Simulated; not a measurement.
**Geometry relaxation, with input and output: TaNH4OF4 (part 1 of 2)**

The run: geometry relaxation of TaNH4OF4. Method and program: RHF/def2-SVP.

The input holds or restrains some coordinates. It belongs to a series of runs on one base structure; here: pulled along the bonds that form and break, towards end B.

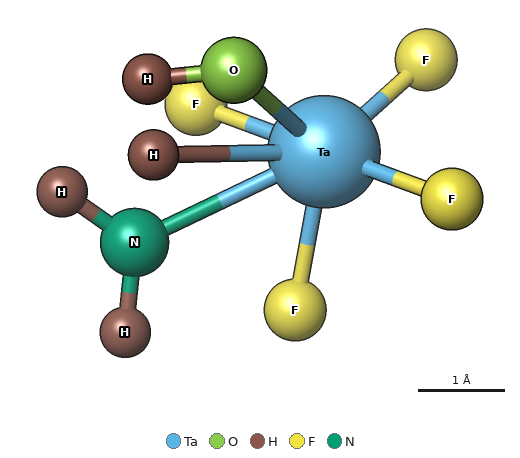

**Figure 1.** The starting structure (ball-and-stick view, seen at an oblique angle). Sticks mark near contacts.

## The input
```yaml
crystal:
  periodic: [false, false, false]
  atoms:
    - { symbol: Ta, position_ang: [0.0, 0.0, 0.0] }
    - { symbol: O, position_ang: [2.37, 0.0, 0.0] }
    - { symbol: H, position_ang: [2.7071, -0.5308, 0.7903] }
    - { symbol: F, position_ang: [0.0, 0.0, 1.93] }
    - { symbol: F, position_ang: [0.0, 0.0, -1.93] }
    - { symbol: F, position_ang: [-0.965, 1.6714, 0.0] }
    - { symbol: F, position_ang: [-0.965, -1.6714, 0.0] }
    - { symbol: "N", position_ang: [0.7757, -1.9759, 1.2433] }
    - { symbol: H, position_ang: [0.2944, -2.9105, 1.1069] }
    - { symbol: H, position_ang: [1.5912, -1.8927, 1.9153] }
    - { symbol: H, position_ang: [1.9581, -1.1857, 0.7461] }
basis:
  gaussian: { orbitals: def2-SVP }
hamiltonian:
  xc: hf
relax:
  f_tol: 0.15
  max_steps: 25
  restrain:
    - { distance: [0, 7], at: 2.16, k: 30.0 }
    - { distance: [10, 1], at: 1.01, k: 30.0 }
    - { distance: [0, 1], at: 3.22, k: 30.0 }
    - { distance: [10, 7], at: 2.26, k: 30.0 }
output:
  orbitals: {}
```

Machine: 4 threads of Arm Neoverse V2, 24 GiB of memory available, shared host.

Command:
```bash
dft run input.yaml --threads 4 --pin off --max-ram 5120MiB --backend cpu --events-out ev --progress --plain --runs-dir out
```

## Output
```
The last accepted step is kept in [file] (removed where the run ends without a failure and the disk answers)
Engine: dft, aarch64-unknown-linux-gnu
Functional definition: HF
  exchange = exact_x
  correlation = 0
1426 factors; integrals over basis functions are off by at most 4.0e-4 eV
mean field evaluation 1: about -15917.2771 eV, gradient 7.5e1 eV
mean field evaluation 2: about -15917.4894 eV, gradient 7.5e1 eV
mean field evaluation 4: about -15928.5760 eV, gradient 4.9e0 eV
mean field evaluation 8: about -15928.6872 eV, gradient 8.0e-1 eV
mean field evaluation 16: about -15928.6896 eV, gradient 8.1e-6 eV
mean field -15928.68964610 eV, -585.3685476405 hartree, gradient 8.1e-6 eV, S^2 0.000000; 0 other end points of the search recorded, 0 dependent functions left out
the calculation of the forces begins
reference -15928.68964610 eV, -585.3685476405 hartree; 34, 34 occupied and 102, 102 virtual orbitals, 1426 factors
relax step   1: F+E_penalty+E_count = -15928.68964610 eV  Δ(F+E_penalty+E_count) = +0.000e0 eV  max|allowed force component| = 5.647e0 eV/Å  E_restraint = 23.74328239 eV  max|allowed force component, restraints' pulls added| = 2.123e1 eV/Å  Δτ_max = 0.0000 Å  (49 SCF iters, accepted)
  distance Ta 0 - N 7 = 2.4600 Å
  distance H 10 - O 1 = 1.4602 Å
  distance Ta 0 - O 1 = 2.3700 Å
  distance H 10 - N 7 = 1.5066 Å
these checks for a lower state are left out or cut short: starts, cluster_reference, orbital_swaps, neighbouring_geometries, increment
1426 factors; integrals over basis functions are off by at most 4.0e-4 eV
mean field -15928.69429597 eV, -585.3687185201 hartree, gradient 2.1e-5 eV, S^2 0.000000; 0 other end points of the search recorded, 0 dependent functions left out
[... from here on the field's lines of each further geometry are left out, up to the last ...]
relax step   2: F+E_penalty+E_count = -15928.69429597 eV  Δ(F+E_penalty+E_count) = -4.650e-3 eV  max|allowed force component| = 4.560e0 eV/Å  E_restraint = 10.36417618 eV  max|allowed force component, restraints' pulls added| = 1.346e1 eV/Å  Δτ_max = 0.1955 Å  (45 SCF iters, accepted)
relax step   3: F+E_penalty+E_count = -15929.68060262 eV  Δ(F+E_penalty+E_count) = -9.863e-1 eV  max|allowed force component| = 4.995e0 eV/Å  E_restraint = 3.50135257 eV  max|allowed force component, restraints' pulls added| = 8.573e0 eV/Å  Δτ_max = 0.1948 Å  (48 SCF iters, accepted)
relax step   4: F+E_penalty+E_count = -15932.07764489 eV  Δ(F+E_penalty+E_count) = -2.397e0 eV  max|allowed force component| = 3.453e0 eV/Å  E_restraint = 0.64566728 eV  max|allowed force component, restraints' pulls added| = 4.541e0 eV/Å  Δτ_max = 0.1946 Å  (47 SCF iters, accepted)
relax step   5: F+E_penalty+E_count = -15934.16483799 eV  Δ(F+E_penalty+E_count) = -2.087e0 eV  max|allowed force component| = 2.521e0 eV/Å  E_restraint = 0.07858932 eV  max|allowed force component, restraints' pulls added| = 2.151e0 eV/Å  Δτ_max = 0.1944 Å  (47 SCF iters, accepted)
relax step   6: F+E_penalty+E_count = -15935.17202231 eV  Δ(F+E_penalty+E_count) = -1.007e0 eV  max|allowed force component| = 2.906e0 eV/Å  E_restraint = 0.07160562 eV  max|allowed force component, restraints' pulls added| = 2.818e0 eV/Å  Δτ_max = 0.1946 Å  (47 SCF iters, accepted)
relax step   7: F+E_penalty+E_count = -15935.71291216 eV  Δ(F+E_penalty+E_count) = -5.409e-1 eV  max|allowed force component| = 2.291e0 eV/Å  E_restraint = 0.08484374 eV  max|allowed force component, restraints' pulls added| = 1.822e0 eV/Å  Δτ_max = 0.2000 Å  (39 SCF iters, accepted)
relax step   8: F+E_penalty+E_count = -15935.99911744 eV  Δ(F+E_penalty+E_count) = -2.862e-1 eV  max|allowed force component| = 1.367e0 eV/Å  E_restraint = 0.08907602 eV  max|allowed force component, restraints' pulls added| = 4.885e-1 eV/Å  Δτ_max = 0.1947 Å  (40 SCF iters, accepted)
relax step   9: F+E_penalty+E_count = -15936.07993868 eV  Δ(F+E_penalty+E_count) = -8.082e-2 eV  max|allowed force component| = 1.431e0 eV/Å  E_restraint = 0.08559138 eV  max|allowed force component, restraints' pulls added| = 3.896e-1 eV/Å  Δτ_max = 0.2000 Å  (39 SCF iters, accepted)
relax step  10: F+E_penalty+E_count = -15936.10303000 eV  Δ(F+E_penalty+E_count) = -2.309e-2 eV  max|allowed force component| = 1.532e0 eV/Å  E_restraint = 0.08274701 eV  max|allowed force component, restraints' pulls added| = 3.403e-1 eV/Å  Δτ_max = 0.2000 Å  (39 SCF iters, accepted)
relax step  11: F+E_penalty+E_count = -15936.13004471 eV  Δ(F+E_penalty+E_count) = -2.701e-2 eV  max|allowed force component| = 1.450e0 eV/Å  E_restraint = 0.07618556 eV  max|allowed force component, restraints' pulls added| = 2.254e-1 eV/Å  Δτ_max = 0.2000 Å  (39 SCF iters, accepted)
relax step  12: F+E_penalty+E_count = -15936.15253013 eV  Δ(F+E_penalty+E_count) = -2.249e-2 eV  max|allowed force component| = 1.370e0 eV/Å  E_restraint = 0.07283299 eV  max|allowed force component, restraints' pulls added| = 8.313e-1 eV/Å  Δτ_max = 0.1953 Å  (39 SCF iters, accepted)
relax step  13: F+E_penalty+E_count = -15936.17043507 eV  Δ(F+E_penalty+E_count) = -1.790e-2 eV  max|allowed force component| = 1.443e0 eV/Å  E_restraint = 0.07798854 eV  max|allowed force component, restraints' pulls added| = 1.103e0 eV/Å  Δτ_max = 0.1598 Å  (39 SCF iters, accepted)
relax step  14: F+E_penalty+E_count = -15936.14612261 eV  Δ(F+E_penalty+E_count) = +2.431e-2 eV  max|allowed force component| = 2.495e0 eV/Å  E_restraint = 0.07622481 eV  max|allowed force component, restraints' pulls added| = 2.314e0 eV/Å  Δτ_max = 0.1718 Å  (39 SCF iters, rejected (line search))
relax step  15: F+E_penalty+E_count = -15936.24825852 eV  Δ(F+E_penalty+E_count) = -7.782e-2 eV  max|allowed force component| = 1.375e0 eV/Å  E_restraint = 0.08764787 eV  max|allowed force component, restraints' pulls added| = 1.100e0 eV/Å  Δτ_max = 0.0842 Å  (40 SCF iters, accepted)
relax step  16: F+E_penalty+E_count = -15936.28684884 eV  Δ(F+E_penalty+E_count) = -3.859e-2 eV  max|allowed force component| = 1.385e0 eV/Å  E_restraint = 0.08963207 eV  max|allowed force component, restraints' pulls added| = 1.074e0 eV/Å  Δτ_max = 0.0999 Å  (38 SCF iters, accepted)
relax step  17: F+E_penalty+E_count = -15936.34537401 eV  Δ(F+E_penalty+E_count) = -5.853e-2 eV  max|allowed force component| = 1.562e0 eV/Å  E_restraint = 0.09253160 eV  max|allowed force component, restraints' pulls added| = 6.271e-1 eV/Å  Δτ_max = 0.1462 Å  (39 SCF iters, accepted)
relax step  18: F+E_penalty+E_count = -15936.40510302 eV  Δ(F+E_penalty+E_count) = -5.973e-2 eV  max|allowed force component| = 1.684e0 eV/Å  E_restraint = 0.10290798 eV  max|allowed force component, restraints' pulls added| = 4.044e-1 eV/Å  Δτ_max = 0.1999 Å  (39 SCF iters, accepted)
relax step  19: F+E_penalty+E_count = -15936.44211355 eV  Δ(F+E_penalty+E_count) = -3.701e-2 eV  max|allowed force component| = 1.705e0 eV/Å  E_restraint = 0.10585866 eV  max|allowed force component, restraints' pulls added| = 1.910e-1 eV/Å  Δτ_max = 0.2000 Å  (39 SCF iters, accepted)
relax step  20: F+E_penalty+E_count = -15936.45106290 eV  Δ(F+E_penalty+E_count) = -8.949e-3 eV  max|allowed force component| = 1.657e0 eV/Å  E_restraint = 0.11312130 eV  max|allowed force component, restraints' pulls added| = 2.089e-1 eV/Å  Δτ_max = 0.1341 Å  (38 SCF iters, accepted)
relax step  21: F+E_penalty+E_count = -15936.44900212 eV  Δ(F+E_penalty+E_count) = +2.061e-3 eV  max|allowed force component| = 1.801e0 eV/Å  E_restraint = 0.11202172 eV  max|allowed force component, restraints' pulls added| = 2.886e-1 eV/Å  Δτ_max = 0.0567 Å  (39 SCF iters, rejected (line search))
the calculation of the forces begins
reference -15936.44789498 eV, -585.6536580280 hartree; 34, 34 occupied and 102, 102 virtual orbitals, 1426 factors
relax step  22: F+E_penalty+E_count = -15936.44789498 eV  Δ(F+E_penalty+E_count) = +3.168e-3 eV  max|allowed force component| = 1.646e0 eV/Å  E_restraint = 0.10718334 eV  max|allowed force component, restraints' pulls added| = 9.768e-2 eV/Å  Δτ_max = 0.0277 Å  (39 SCF iters, accepted)
  distance Ta 0 - N 7 = 2.0861 Å
  distance H 10 - O 1 = 0.9712 Å
  distance Ta 0 - O 1 = 3.2077 Å
  distance H 10 - N 7 = 2.2662 Å
1426 factors; integrals over basis functions are off by at most 1.1e-3 eV
mean field evaluation 224: about -15936.4004 eV, gradient 1.7e0 eV
```

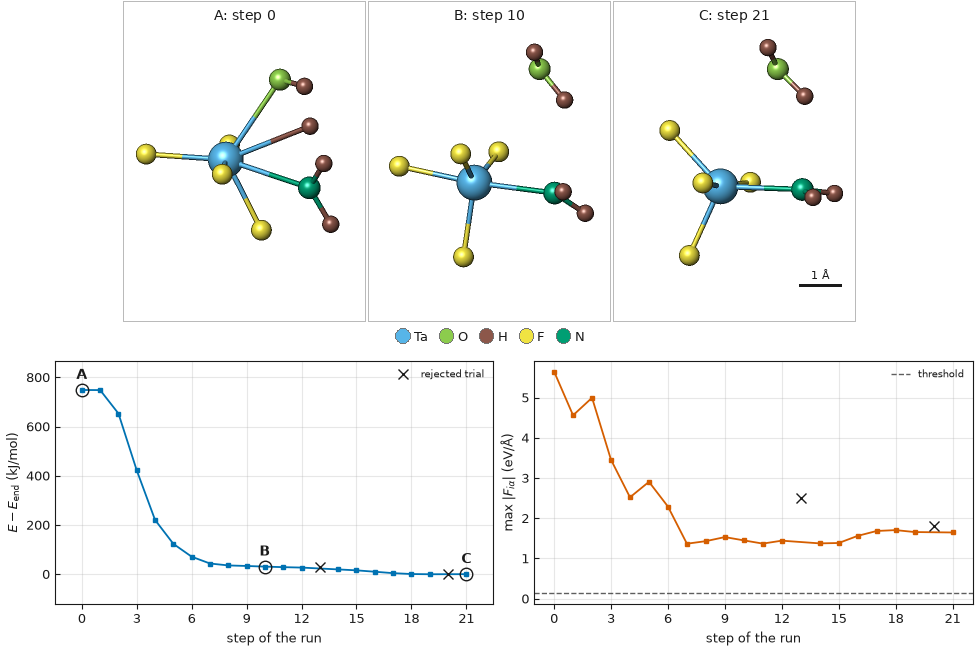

**Figure 2.** Frames of the restrained relaxation (ball-and-stick view, seen at a tilt) above the curves, on which the letters mark them (the first geometry is step 0 here and step 1 in the log).

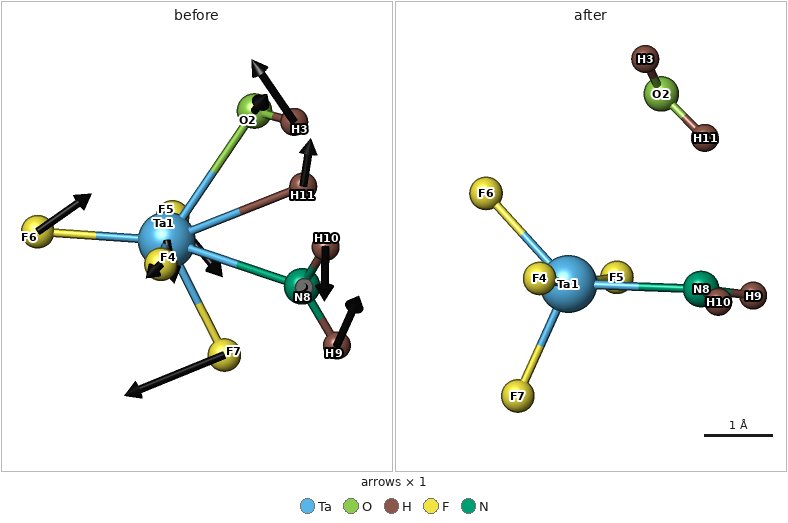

**Figure 3.** Before (left) and after (right) the restrained relaxation, at one scale (ball-and-stick view, seen at a tilt). The black arrows give the displacements, at true length. The largest move after the best rigid fit is that of F7, 1.63 Å. By element the largest moves are F 1.63 Å, H 1.17 Å, Ta 0.68 Å, O 0.47 Å, N 0.41 Å. Among the contacts that change: Ta1–O2 2.370 → 3.208 Å, Ta1–H11 2.408 → 3.110 Å, O2–H11 1.460 → 0.971 Å, Ta1–N8 2.460 → 2.086 Å. New bonds form: O2–H11 (1.46 → 0.97 Å). Bonds break: Ta1–O2 (2.37 → 3.21 Å). Among the angles that change: F7–Ta1–N8 57.5° → 113.3°, F5–Ta1–N8 120.4° → 85.7°, F4–Ta1–N8 59.6° → 85.0°. Over 21 geometry steps the energy falls by 748.6 kJ/mol. Largest force component: 5.6 eV/Å at the start, 1.6 eV/Å at the end. The line search rejected the trial steps at points 13, 20 (counted from 0) and went back. (Atoms are counted from 1 in the order of the input.)

```
mean field -15936.44789498 eV, -585.6536580280 hartree, gradient 1.7e-5 eV, S^2 0.000000; 1 other end points of the search recorded, 0 dependent functions left out
the calculation of the forces begins
reference -15936.44789498 eV, -585.6536580280 hartree; 34, 34 occupied and 102, 102 virtual orbitals, 1426 factors
Total energy: -15936.44789498 eV, -585.6536580280 hartree
Atom 0 at    -0.441063    -0.450122     0.311200 Å, force     1.608283    -1.646488     0.583124 eV/Å
Atom 1 at     2.731544     0.015491     0.225043 Å, force    -0.432311    -1.070227     0.588142 eV/Å
Atom 2 at     3.168701     0.559530     0.866789 Å, force    -0.070129    -0.083974    -0.085894 eV/Å
Atom 3 at    -0.247312     0.089607     2.104231 Å, force    -0.007676    -0.000798    -0.006343 eV/Å
Atom 4 at    -0.302874    -1.126317    -1.433036 Å, force    -0.001272    -0.004020     0.002257 eV/Å
Atom 5 at    -0.112542     1.286229    -0.281826 Å, force     0.000760    -0.012199     0.009799 eV/Å
Atom 6 at    -2.255493    -0.769272     0.454641 Å, force     0.005252     0.000459    -0.001145 eV/Å
Atom 7 at     0.731351    -2.083142     0.868570 Å, force    -1.373324     1.610243    -0.580440 eV/Å
Atom 8 at     0.958893    -2.827364     0.234342 Å, force    -0.002993    -0.003840    -0.017614 eV/Å
Atom 9 at     0.910015    -2.327767     1.825385 Å, force    -0.003662     0.014329     0.025155 eV/Å
Atom 10 at     2.625280    -0.862471     0.626560 Å, force     0.277072     1.196515    -0.517041 eV/Å
Dipole moment:     0.411438    -0.446850     0.467359 e Å
```

## Trajectory as extended XYZ (Å, eV, eV/Å), 22 frames, from step=1 to step=22
```
11
Properties=species:S:1:pos:R:3:forces:R:3 step=1 energy=-15928.68965
Ta    0.0000    0.0000    0.0000    1.4327  -4.3464   2.3849
O     2.3700    0.0000    0.0000   -3.1520  -1.7470   2.2818
H     2.7071   -0.5308    0.7903    1.9796   3.3363  -1.2777
F     0.0000    0.0000    1.9300   -0.9220   3.5367  -1.2001
F     0.0000    0.0000   -1.9300    0.3024   0.0725   2.0165
F    -0.9650    1.6714    0.0000    1.2069  -2.1687   0.0998
F    -0.9650   -1.6714    0.0000   -1.7865   3.2952  -2.1763
N     0.7757   -1.9759    1.2433    5.6471   1.3531  -0.5885
H     0.2944   -2.9105    1.1069    2.3527   1.6533  -0.1831
H     1.5912   -1.8927    1.9153   -2.5181  -1.4166   0.4642
H     1.9581   -1.1857    0.7461   -4.5428  -3.5684  -1.8214
11
Properties=species:S:1:pos:R:3:forces:R:3 step=2 energy=-15928.69430
Ta   -0.1423   -0.0942    0.0536    3.5480  -2.1952   1.2398
O     2.5173   -0.0561    0.0251   -4.2826  -2.4975   0.7449
H     2.7637   -0.5075    0.8171    4.2126   2.2717   2.5736
F    -0.0189    0.0480    1.9325   -0.8693   3.4177  -0.3128
F     0.0008   -0.0026   -1.8926    0.2808  -0.1456   2.3792
F    -0.9539    1.6434    0.0026    0.4253  -1.7624   0.2672
F    -1.0199   -1.6664   -0.0297   -3.8011   0.4404  -2.0647
N     0.6991   -1.9658    1.2603    4.5595   1.1179  -0.6137
H     0.3124   -2.9060    1.0984    1.3225   0.8528  -0.0480
H     1.5462   -1.9093    1.9150   -2.5645  -0.9248  -0.6292
H     2.0621   -1.0790    0.6196   -2.8310  -0.5749  -3.5363
11
Properties=species:S:1:pos:R:3:forces:R:3 step=3 energy=-15929.68060
Ta   -0.2320   -0.1701    0.1007    4.3397   0.0115   0.5646
O     2.6174   -0.1146    0.0333   -3.3970  -3.1001   1.5076
H     2.8382   -0.4778    0.8769    4.4726   3.0766   3.0172
F    -0.0317    0.0987    1.9371   -0.5937   3.1128   0.2406
F     0.0060   -0.0070   -1.8525    0.2686  -0.3866   2.7117
F    -0.9529    1.6163    0.0084    0.1610  -1.6845   0.3352
F    -1.0936   -1.6803   -0.0600   -4.9955  -1.8723  -2.0857
N     0.6220   -1.9617    1.2751    4.0267   1.6647  -0.3776
H     0.3201   -2.9045    1.0979    0.5852  -0.0142  -0.2451
H     1.5063   -1.9181    1.8940   -2.7213  -0.5718  -1.0823
H     2.1666   -0.9766    0.4910   -2.1462  -0.2360  -4.5862
11
Properties=species:S:1:pos:R:3:forces:R:3 step=4 energy=-15932.07764
Ta   -0.2920   -0.2455    0.1554    2.8592  -0.4959   0.3439
O     2.7512   -0.1618    0.0477   -1.4517  -1.5369   2.4546
H     2.9332   -0.4024    0.9615    2.7169   2.9438   0.9302
F    -0.0461    0.1956    1.9535   -0.2091   2.1569   0.2252
F     0.0199   -0.0277   -1.7654    0.3920  -0.5724   2.4341
F    -0.9553    1.5629    0.0223   -0.0070  -1.5380   0.3120
F    -1.2480   -1.7223   -0.1168   -3.4532  -0.8183  -1.2895
N     0.5795   -1.9389    1.2667    2.5056   1.2894  -1.0970
H     0.3294   -2.8984    1.0860    0.2177   0.1854  -0.3192
H     1.4403   -1.9221    1.8686   -1.9664  -0.0179  -0.6437
H     2.2543   -0.9351    0.3223   -1.6042  -1.5963  -3.3506
11
Properties=species:S:1:pos:R:3:forces:R:3 step=5 energy=-15934.16484
Ta   -0.3297   -0.3047    0.2004    1.5716  -1.0872   0.7919
O     2.8364   -0.1613    0.0933   -1.9550  -2.5209   1.8774
H     3.0178   -0.3030    1.0225    1.1151   1.6501  -0.0005
F    -0.0499    0.3044    1.9609    0.0564   0.8726   0.0082
F     0.0650   -0.0752   -1.6493    0.6562  -0.5584   1.2915
F    -0.9726    1.4848    0.0422   -0.3635  -0.8468   0.0816
F    -1.4266   -1.7164   -0.1653   -1.8134   0.2845  -0.3462
N     0.5923   -1.9268    1.2126    0.8300   1.1206  -1.4898
H     0.3405   -2.8892    1.0590    0.0059   0.1226  -0.3237
H     1.3659   -1.9103    1.8722   -0.7994   0.2257  -0.0424
H     2.3275   -0.9980    0.1536    0.6962   0.7372  -1.8480
11
Properties=species:S:1:pos:R:3:forces:R:3 step=6 energy=-15935.17202
Ta   -0.3771   -0.3313    0.2342    1.6500  -1.3728   0.7844
O     2.8336   -0.1569    0.1504   -1.6718  -2.9056   0.2562
H     3.0674   -0.2319    1.0711    0.1966   0.4848  -0.2634
F    -0.0276    0.3657    1.9623    0.0401   0.1572  -0.1931
F     0.1625   -0.1437   -1.5573    0.5290  -0.4233   0.8096
F    -1.0398    1.4302    0.0446   -0.5552  -0.4053  -0.0799
F    -1.6042   -1.6553   -0.1619   -0.8766   0.6710   0.1373
N     0.6458   -1.9243    1.1267   -0.1580   0.9836  -0.8295
H     0.3582   -2.8833    1.0216   -0.0040   0.0684  -0.3335
H     1.3072   -1.8908    1.8954   -0.5101   0.2734  -0.2869
H     2.4405   -1.0740    0.0146    1.3600   2.4687  -0.0012
```

Run time: the run behind this (11 atoms in its input) took 33 s on 4 threads of Arm Neoverse V2. The machine was shared, so the time is rough. The program was a development build.
